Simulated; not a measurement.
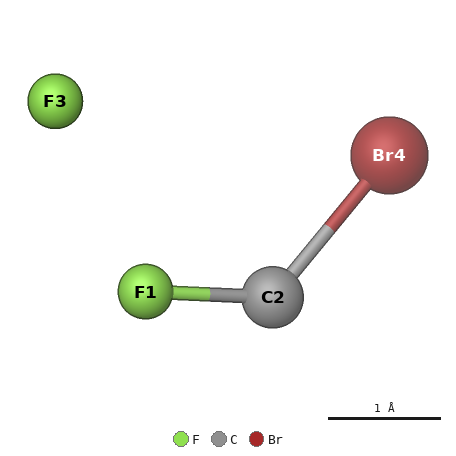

Orthographic view. Depth is shown by fading: the farther an atom, the more it takes the colour of the background. The species has charge +1 and is a spin singlet. The computed structure is the end point of a PBE-D4/def2-SVP optimisation. No frequency run is at hand to confirm it as a minimum.

Give the distance matrix in Å.

```
atom    F1    C2    F3   Br4
  F1  0.00                  
  C2  1.24  0.00            
  F3  1.90  2.71  0.00      
 Br4  2.71  1.74  3.27  0.00
```

Time and hardware: a run of the calculation behind this (4 atoms in its input) needed 12 s (wall time) on 2 threads of Arm Neoverse V2. The host was shared with other jobs. The program was a development build.
